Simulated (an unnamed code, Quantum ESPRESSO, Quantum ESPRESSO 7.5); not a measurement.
# germanene, 1 layer: capacitance across a vacuum gap

How does the Fermi level of germanene, 1 layer move as charge is added against a counter-electrode?

Method: plane-wave DFT, PBE, GBRV ultrasoft pseudopotentials (geometry by the unnamed code with PAW datasets; geometry under PBE), in Quantum ESPRESSO 7.5.

**1. Starting point**

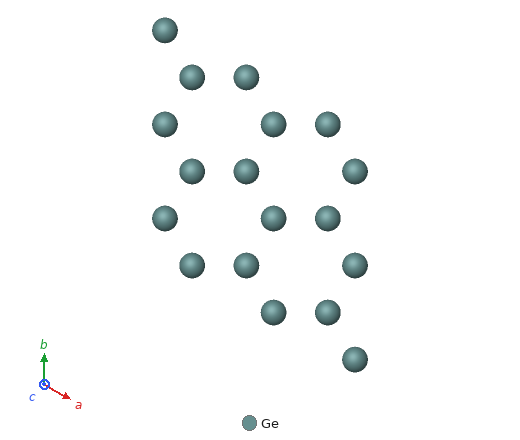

Start, viewed from above; germanium teal. 3×3×1 cells are drawn.

The cell holds 2 atoms: 2 Ge. Its edges and angles: a = 4.060 Å, b = 4.060 Å, c = 16.690 Å, α = 90.0°, β = 90.0°, γ = 120.0°. It derives from Ge. Vacuum lies along c.

**2. Relaxation with the unnamed code**

A relaxation in the unnamed code fixes the structure of this slab for the runs on it.

input.yaml

```yaml
crystal:
  lattice:
    - [4.06, 0.0, 0.0]
    - [-2.03, 3.5160631394, 0.0]
    - [0.0, 0.0, 16.69]
  atoms:
    - { symbol: Ge, position: [0.6666666667, 0.3333333333, 0.4793289395] }
    - { symbol: Ge, position: [0.3333333333, 0.6666666667, 0.5206710605] }
kpoints:
  mp_grid: { grid: [12, 12, 1] }
hamiltonian:
  xc: pbe
scf:
  occupations: { method: fermi_dirac, width: 0.05 }
  convergence: { dr2_threshold: 1.0e-08 }
efield:
  axis: 3
  dipole_correction: true
  ramp_position: 0.97
  ramp_width: 0.04
relax:
  f_tol: 0.01
  cell: { fix: [c, alpha, beta] }
output:
  write_potential: true
  write_density: true
  volumetric_format: npy
```

Run with:

```
dft run input.yaml --threads 8 --pin off --max-ram 16384MiB --backend cpu --events-out ev --progress --plain --runs-dir out
```

Numbers of over 12 decimals in the logs are rounded to 6 here.

What it wrote:

```text
Warning: relax.cell: scf.convergence.dr2_threshold = 1e-8 eV is looser than the 2e-10 eV advised for a relaxation that steers and ends on the stress (1e-10 eV for each atom of the cell: 2). What an SCF threshold leaves in a stress goes as its square root, and in the free energy as the threshold itself, and one threshold admits the most on a small cell: [figures from the program's tests cut] Set scf.convergence.dr2_threshold to 2e-10 eV or tighter. The threshold is an SCF's pass mark: one that does not reach it within its budget of iterations ends unconverged, or closes short of it on a stop that the run arms, and scf.convergence.dr2_threshold's page says what that costs each kind of run
Engine: dft, aarch64-unknown-linux-gnu
Pseudopotentials: kind: paw
Pseudopotential: Ge, paw, valence charge 14, recommended cutoff 420 eV (normal), Ge.paw
Functional definition: PBE
  parameter kappa = 0.804
  parameter beta = 0.066725
  exchange = pbe_x(kappa = kappa, mu = beta*pi^2/3)
  correlation = pbe_c(beta = beta)
Crystal: 2 atoms, lattice volume = 238.253 Å³
Basis set: ecut = 420 eV, 4651 PW (Γ), exchange–correlation on 60×60×240 points (8 copies of the dense FFT grid, shifted against one another)
Bands: 18, of which v1, the nominal top of the filled ones, is band 14 counted from 1 (13 counted from 0)
Symmetry: 6 space group operations
k-points: 19 of 144 (time reversal used)
Non-local potential: Ge, projectors of the file, l = 0: 2, l = 1: 2, l = 2: 3, l = 3: 1
PAW form: soft (Blöchl's): semilocal exchange-correlation on the pseudo side does not see the compensation charge
PAW one-centre angular grid: Ge, 590 points (default); XC on 64 Gauss nodes
Initial density: superposition of atomic densities (neutral atoms: chi_scale 0, normalization atom), corrected by the library's trained network
Initial wavefunctions: pseudopotential atomic-orbital guess
Functional: x = pbe(κ = 0.804, μ = 0.219515), c = pbe(β = 0.066725)
SCF iter   1: F=—  HF=-8589.010304 eV  |F-HF|=—  |Δ(HF+E_count)|=         —  Δρ=1.01e-3  dr2=3.51e-3  ethr=1.77e-3  p=0.000 e·Å  D=7.65e-5 V/Å  ΔV_dip=-0.00 eV  dr2_dipole=2.89e-8  V_vac-E_F(+/−)=4.44/4.45 eV  ⟨swp⟩=6.4  Hψ=1754  notcnv=0
efield: sawtooth ramp at fractional position 0.9700 (set: `efield.ramp_position`, or a place that a band, a saddle search or an elastic batch's reference lends), width 0.0400; the density the first Hamiltonian is built on has a dipole p = 0.000 e·Å; the dipole correction subtracts the counter field D = 7.65e-5 V/Å, which shifts the + side's vacuum level by -0.00 eV against the − side's; the planar-averaged density in the ramp window peaks in size at 1.5e-5 e/Å³
preconditioner: auto → LDOS  [metal: Δε(μ)=0.000 eV  Ē_g=8.395 eV  σ=0.050 eV  W_gap=0.00  n_scr=28 (ndim 8)  ℏωp=6.8 eV  f_vac=0.727  D(μ)=0.28/eV (n_scr^D=2)  β→1.0]
SCF iter   2: F=—  HF=-8589.010188 eV  |F-HF|=—  |Δ(HF+E_count)|=   1.16e-4  Δρ=4.81e-4  dr2=4.14e-4  ethr=1.25e-5  p=-0.000 e·Å  D=-4.24e-5 V/Å  ΔV_dip=0.00 eV  dr2_dipole=6.82e-8  V_vac-E_F(+/−)=4.48/4.48 eV  ⟨swp⟩=2.1  Hψ=837  notcnv=0
SCF iter   3: F=—  HF=-8589.010056 eV  |F-HF|=—  |Δ(HF+E_count)|=   1.32e-4  Δρ=1.24e-4  dr2=4.00e-5  ethr=1.48e-6  p=0.000 e·Å  D=5.53e-5 V/Å  ΔV_dip=-0.00 eV  dr2_dipole=5.89e-8  V_vac-E_F(+/−)=4.48/4.48 eV  ⟨swp⟩=2.0  Hψ=645  notcnv=0
SCF iter   4: F=—  HF=-8589.010017 eV  |F-HF|=—  |Δ(HF+E_count)|=   3.95e-5  Δρ=3.39e-5  dr2=2.67e-6  ethr=1.43e-7  p=-0.000 e·Å  D=-1.03e-5 V/Å  ΔV_dip=0.00 eV  dr2_dipole=9.72e-9  V_vac-E_F(+/−)=4.47/4.47 eV  ⟨swp⟩=2.0  Hψ=609  notcnv=0
SCF iter   5: F=—  HF=-8589.010023 eV  |F-HF|=—  |Δ(HF+E_count)|=   6.87e-6  Δρ=6.35e-6  dr2=1.13e-7  ethr=9.54e-9  p=0.000 e·Å  D=2.01e-5 V/Å  ΔV_dip=-0.00 eV  dr2_dipole=4.09e-9  V_vac-E_F(+/−)=4.47/4.47 eV  ⟨swp⟩=2.0  Hψ=609  notcnv=0
SCF iter   6: F=—  HF=-8589.010024 eV  |F-HF|=—  |Δ(HF+E_count)|=   1.94e-7  Δρ=2.15e-6  dr2=1.60e-8  ethr=3.57e-11  p=0.000 e·Å  D=5.00e-7 V/Å  ΔV_dip=-0.00 eV  dr2_dipole=1.58e-9  V_vac-E_F(+/−)=4.47/4.47 eV  ⟨swp⟩=9.0  Hψ=1969  notcnv=0
SCF iter   7: F=-8589.010024 eV  HF=-8589.010024 eV  |F-HF|=5.81e-9  |Δ(HF+E_count)|=   2.77e-8  Δρ=9.62e-7  dr2=9.60e-9  ethr=3.57e-11  p=0.000 e·Å  D=1.59e-5 V/Å  ΔV_dip=-0.00 eV  dr2_dipole=1.72e-9  V_vac-E_F(+/−)=4.47/4.47 eV  ⟨swp⟩=8.0  Hψ=1880  notcnv=0
SCF 1 converged in 7 iterations: F = -8589.010024 eV  dr2 = 9.60e-9
  greatest PAW one-centre occupation: 0.998 electrons in one spin orbital (limit 2), on the Ge atom at site 0 (counted from 0), in its partial waves of l = 2
relax step   1: F+E_penalty+E_count = -8589.01002363 eV  Δ(F+E_penalty+E_count) = +0.000e0 eV  max|allowed force component| = 6.437e-2 eV/Å  Δτ_max = 0.0000 Å  P = -0.130 GPa  Ω = 238.253 Å³  fix = [c, alpha, beta]  reactions: c -0.030 GPa  (7 SCF iters, accepted)
Crystal: 2 atoms, lattice volume = 237.238 Å³
Basis set: ecut = 420 eV, 4615 PW (Γ), exchange–correlation on 60×60×240 points (8 copies of the dense FFT grid, shifted against one another)
Initial density: handed on by an earlier stage of this run
Initial wavefunctions: those handed on with the density
iter 1 solved again at ethr=1.59e-7 eV; its pass at ethr=3.10e-3 eV (dr2=4.46e-5 eV) is discarded
SCF iter   1: F=—  HF=-8589.011280 eV  |F-HF|=—  |Δ(HF+E_count)|=         —  Δρ=1.65e-4  dr2=4.27e-5  ethr=1.59e-7  p=0.000 e·Å  D=1.72e-5 V/Å  ΔV_dip=-0.00 eV  dr2_dipole=1.78e-9  V_vac-E_F(+/−)=4.47/4.47 eV  ⟨swp⟩=3.0  Hψ=2074  notcnv=0
efield: sawtooth ramp at fractional position 0.9700 (set: `efield.ramp_position`, or a place that a band, a saddle search or an elastic batch's reference lends), width 0.0400; the density the first Hamiltonian is built on has a dipole p = 0.000 e·Å; the dipole correction subtracts the counter field D = 1.72e-5 V/Å, which shifts the + side's vacuum level by -0.00 eV against the − side's; the planar-averaged density in the ramp window peaks in size at 1.3e-5 e/Å³
preconditioner: auto → LDOS  [metal: Δε(μ)=0.000 eV  Ē_g=8.438 eV  σ=0.050 eV  W_gap=0.00  n_scr=28 (ndim 8)  ℏωp=6.8 eV  f_vac=0.725  D(μ)=0.28/eV (n_scr^D=2)  β→1.0]
SCF iter   2: F=—  HF=-8589.011277 eV  |F-HF|=—  |Δ(HF+E_count)|=   2.93e-6  Δρ=4.11e-5  dr2=4.89e-6  ethr=1.53e-7  p=-0.000 e·Å  D=-4.36e-6 V/Å  ΔV_dip=0.00 eV  dr2_dipole=5.06e-9  V_vac-E_F(+/−)=4.47/4.47 eV  ⟨swp⟩=2.5  Hψ=594  notcnv=0
[...]
efield: sawtooth ramp at fractional position 0.9700 (set: `efield.ramp_position`, or a place that a band, a saddle search or an elastic batch's reference lends), width 0.0400; the density the first Hamiltonian is built on has a dipole p = 0.000 e·Å; the dipole correction subtracts the counter field D = 1.37e-5 V/Å, which shifts the + side's vacuum level by -0.00 eV against the − side's; the planar-averaged density in the ramp window peaks in size at 1.3e-5 e/Å³
preconditioner: auto → LDOS  [metal: Δε(μ)=0.486 eV  Ē_g=22.382 eV  σ=0.050 eV  W_gap=0.50  n_scr=28 (ndim 8)  ℏωp=12.8 eV  f_vac=0.726  D(μ)=0.28/eV (n_scr^D=2)  β→1.0]
SCF iter   2: F=—  HF=-8589.011575 eV  |F-HF|=—  |Δ(HF+E_count)|=   1.40e-5  Δρ=5.04e-5  dr2=9.71e-6  ethr=1.50e-7  p=0.000 e·Å  D=2.29e-6 V/Å  ΔV_dip=-0.00 eV  dr2_dipole=1.41e-9  V_vac-E_F(+/−)=4.47/4.47 eV  ⟨swp⟩=2.4  Hψ=593  notcnv=0
SCF iter   3: F=—  HF=-8589.011578 eV  |F-HF|=—  |Δ(HF+E_count)|=   3.38e-6  Δρ=8.59e-6  dr2=1.77e-7  ethr=3.47e-8  p=0.000 e·Å  D=1.46e-5 V/Å  ΔV_dip=-0.00 eV  dr2_dipole=7.42e-10  V_vac-E_F(+/−)=4.47/4.47 eV  ⟨swp⟩=2.9  Hψ=609  notcnv=0
SCF iter   4: F=—  HF=-8589.011578 eV  |F-HF|=—  |Δ(HF+E_count)|=   8.25e-9  Δρ=1.98e-6  dr2=9.58e-9  ethr=3.57e-11  p=0.000 e·Å  D=4.34e-6 V/Å  ΔV_dip=-0.00 eV  dr2_dipole=6.96e-10  V_vac-E_F(+/−)=4.47/4.47 eV  ⟨swp⟩=6.9  Hψ=2222  notcnv=0
SCF iter   5: F=-8589.011578 eV  HF=-8589.011578 eV  |F-HF|=7.79e-10  |Δ(HF+E_count)|=   5.87e-9  Δρ=5.91e-7  dr2=8.99e-10  ethr=3.42e-11  p=0.000 e·Å  D=1.11e-5 V/Å  ΔV_dip=-0.00 eV  dr2_dipole=8.60e-11  V_vac-E_F(+/−)=4.47/4.47 eV  ⟨swp⟩=7.6  Hψ=1864  notcnv=0
SCF 3 converged in 5 iterations: F = -8589.011578 eV  dr2 = 8.99e-10
relax step   3: F+E_penalty+E_count = -8589.01157826 eV  Δ(F+E_penalty+E_count) = -2.966e-4 eV  max|allowed force component| = 4.422e-4 eV/Å  Δτ_max = 0.0010 Å  P = +0.002 GPa  Ω = 236.248 Å³  energy of the carried Pulay correction = +6.303e-5 eV  fix = [c, alpha, beta]  reactions: c -0.000 GPa  (5 SCF iters, accepted)
Initial wavefunctions: pseudopotential atomic-orbital guess (no wavefunctions were taken with the density)
iter 1 solved again at ethr=1.54e-7 eV; its pass at ethr=3.10e-3 eV (dr2=4.31e-5 eV) is discarded
SCF iter   1: F=—  HF=-8589.011519 eV  |F-HF|=—  |Δ(HF+E_count)|=         —  Δρ=2.42e-6  dr2=3.47e-9  ethr=1.54e-7  p=0.000 e·Å  D=1.11e-5 V/Å  ΔV_dip=-0.00 eV  dr2_dipole=8.62e-11  V_vac-E_F(+/−)=4.47/4.47 eV  ⟨swp⟩=3.7  Hψ=2752  notcnv=0
efield: sawtooth ramp at fractional position 0.9700 (set: `efield.ramp_position`, or a place that a band, a saddle search or an elastic batch's reference lends), width 0.0400; the density the first Hamiltonian is built on has a dipole p = 0.000 e·Å; the dipole correction subtracts the counter field D = 1.11e-5 V/Å, which shifts the + side's vacuum level by -0.00 eV against the − side's; the planar-averaged density in the ramp window peaks in size at 1.3e-5 e/Å³
eigensolver tolerance schedule: the retry pair's looser diagonalisation over-reported the residual by 12436.95 of it (diagonalisation noise at 1.62 of the residual, at the tolerance the schedule requests for it); recorded, not acted on — ethr = c·dr2/N_el stays at c = 1.0e-1
preconditioner: auto → LDOS  [metal: Δε(μ)=0.481 eV  Ē_g=22.378 eV  σ=0.050 eV  W_gap=0.50  n_scr=28 (ndim 8)  ℏωp=12.8 eV  f_vac=0.725  D(μ)=0.28/eV (n_scr^D=2)  β→1.0]
SCF iter   2: F=—  HF=-8589.011519 eV  |F-HF|=—  |Δ(HF+E_count)|=   5.34e-7  Δρ=9.30e-7  dr2=2.29e-9  ethr=1.24e-11  p=0.000 e·Å  D=6.34e-6 V/Å  ΔV_dip=-0.00 eV  dr2_dipole=2.49e-10  V_vac-E_F(+/−)=4.47/4.47 eV  ⟨swp⟩=8.3  Hψ=2639  notcnv=0
SCF iter   3: F=-8589.011519 eV  HF=-8589.011519 eV  |F-HF|=1.74e-9  |Δ(HF+E_count)|=   1.43e-9  Δρ=5.39e-7  dr2=1.12e-9  ethr=8.16e-12  p=0.000 e·Å  D=1.17e-5 V/Å  ΔV_dip=-0.00 eV  dr2_dipole=1.51e-10  V_vac-E_F(+/−)=4.47/4.47 eV  ⟨swp⟩=5.4  Hψ=2014  notcnv=0
SCF 4 converged in 3 iterations: F = -8589.011519 eV  dr2 = 1.12e-9
relax step   4: F+E_penalty+E_count = -8589.01151944 eV  Δ(F+E_penalty+E_count) = +5.882e-5 eV  max|allowed force component| = 4.301e-4 eV/Å  Δτ_max = 0.0000 Å  P = +0.002 GPa  Ω = 236.248 Å³  fix = [c, alpha, beta]  reactions: c -0.000 GPa  stress off target by 3.26e-3 GPa on what of the cell is left free  SCF on the basis re-selected at this cell (its energy is not comparable with the rows above)  (3 SCF iters)
basis re-selected at this cell: Δ(F+E_penalty+E_count) = +5.882e-5 eV, ΔP = -0.000 GPa vs the last step (what re-selecting the basis moved, of the pressure what is left beyond the Pulay correction that the steps carried, after the strain that the cell walked since its last selection, with what the two solves' SCF thresholds leave and, on support functions, any second-order correction that the steps lacked; it is no m [...]
WARN: The output density's exchange-correlation potential varies sharply where the density is thin. Do not read a vacuum level from v_tot or v_xc, or from such a field of the output density. On a cell that repeats whose density bears no net charge and no dipole along the vacuum's axis use v_es (v_loc + v_h of the components); under efield.dipole_correction with no amplitude use v_es + v_field, which holds any externa [...]
SCF converged after 3 iterations
Free energy (F): -8589.011519 eV
Harris-Foulkes:  -8589.011519 eV  (|F-HF|=1.74e-9)
Internal energy: -8589.009584 eV  (E = F + TS)
E sigma→0 (E₀):  -8589.010552 eV
Entropy (-TS):   -0.001935 eV (-0.968 meV/atom)
Fermi energy:    -2.021045 eV
Dipole field:    D = -0.000003 V/Å  (p = -0.000005 e·Å, saw-weighted, corrected)
Work function:   Φ+ = 4.4678 eV   Φ− = 4.4677 eV
Levels:          The Fermi level and band energies are counted from a zero that moves with the ramp; work functions are not
--- Per-component energies (eV) ---
  E_band       = -583.391400
  E_kinetic    = 219.987559
  E_local      = -15560.008279  (includes V_loc(G=0)·N_el)
  E_nonlocal   = 834.227925
  E_hartree    = 7334.793852
  E_xc         = -149.451009
  E_vxc        = -126.710439  (∫ρ·V_xc dr)
  E_paw        = -4036.755224  (= ΣΔE_a)
  E_vpaw       = -620.474407  (= ΣTr[D̂ρ^β])
  E_aug_tail   = 0.000609  (compensation charges beyond the density's cutoff)
  E_efield     = 0.000000  (sawtooth field / dipole correction)
  E_vefield    = 0.000016  (∫n·V_field dr)
  E_ewald      = 2768.194983
  E_smearing   = -0.001935  (= −TS)
  E_closure    = -0.000000  (closes the sum)
  Σ components = -8589.011519   (vs F -8589.011519, Δ=0.00e0)
--- Forces (eV/Å), atoms counted from 1 ---
  atom   1  Ge    -0.00000000     0.00000000     0.00043724
  atom   2  Ge     0.00000000    -0.00000000    -0.00042302
  max |Σ_I F_I| component: 1.42e-5 eV/Å
--- Stress (GPa, compression-positive) ---
        0.003264       0.000000       0.000000
        0.000000       0.003264      -0.000000
        0.000000      -0.000000      -0.000052
  P = ⅓ Tr σ = 0.0022 GPa (0.022 kbar)
--- Band table (eV; the first three rows and the last of 19) ---
  k-point 0: bands = [... 10 lower, -13.2832, -5.5401, -2.5025, -2.5025, -1.5514, 0.3008, 1.8333, 1.8333]
  k-point 1: bands = [... 10 lower, -13.2076, -5.6010, -3.3638, -2.6597, -0.6813, 0.3358, 1.7362, 2.1212]
  k-point 2: bands = [... 10 lower, -12.9824, -6.0142, -4.0992, -3.0215, -0.0701, 0.3952, 1.9894, 2.6328]
  k-point 18: bands = [... 10 lower, -10.2562, -10.2561, -5.7425, -2.0210, -2.0210, 2.3941, 4.1899, 4.1899]
--- Relaxed structure (3 steps of the walk, 3 accepted, 1 SCFs on fresh bases) ---
  F+E_penalty+E_count = -8589.01151944 eV   max|allowed force component| = 4.301e-4 eV/Å   (the final SCF, on the basis selected at the relaxed cell)
  cell:  # Å, volume = 236.2476 Å³
    - [4.042875, 0, 0]
    - [-2.021437, 3.501232, 0]
    - [0, 0, 16.69]
  atoms:
    - { symbol: Ge, position: [0.666667, 0.333333, 0.479673] }
    - { symbol: Ge, position: [0.333333, 0.666667, 0.520327] }
```

Run time: 3 s. Hardware: 8 threads of Arm Neoverse V2, shared host; peak memory 0.61 GiB.

Relaxation path:

| step | energy less that of the first step (eV) | largest force component (eV/Å) | pressure (GPa) | volume (Å³) |
| --- | --- | --- | --- | --- |
| 1 | 0.0000 | 0.0644 | -0.13 | 238.25 |
| 2 | -0.0013 | 0.0179 | -0.06 | 237.24 |
| 3 | -0.0016 | 0.0004 | 0.00 | 236.25 |
| 4* | -0.0015 | 0.0004 | 0.00 | 236.25 |

Relaxation steps marked * repeat the geometry before them on a plane-wave basis chosen anew for their cell, so energy and pressure can jump there.

Forces are held to the 6 operations that the run works with; a distortion that breaks them can't arise in this run.

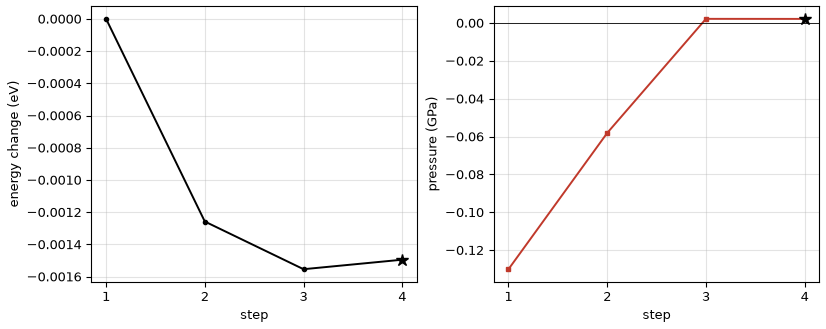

Energy and pressure along the relaxation. Stars mark steps on a basis chosen anew.

| cell as run | before | after | change |
| --- | --- | --- | --- |
| a (Å) | 4.060 | 4.043 | -0.4 % |
| b (Å) | 4.060 | 4.043 | -0.4 % |

The relaxed structure:

```xyz
2
Lattice="4.0429 0.0000 0.0000 -2.0214 3.5012 0.0000 0.0000 0.0000 16.6900" Properties=species:S:1:pos:R:3
Ge    2.0214    1.1671    8.0057
Ge    0.0000    2.3342    8.6843
```

Numbers from this step:

```
free energy                     : -8589.0115 eV
energy at zero smearing         : -8589.0106 eV
smearing term TS                : 0.001935 eV
Fermi energy                    : -2.021 eV
gap by band count               : 1.24e-5 eV
symmetry operations             : 6
work function of the upper face : 4.468 eV
work function of the lower face : 4.468 eV
dipole along the normal         : -4.57e-6 e·Å
```

[end of part 1 of 4]

[Logs are printed without paths, hosts, clocks, repeated set-up lines and the standing remarks that a program may print on its own settings, such as how far it seeks lower states.]

[Hosts, paths, dates, database ids (printed as entryN), source tags and the programs' standing remarks are cut or masked in the printed files.]

[Maps of the electrostatic potential energy from the unnamed code leave out the sawtooth potential of an applied field or a dipole correction, so their vacuum need not be flat; planar profiles and work functions include it.]
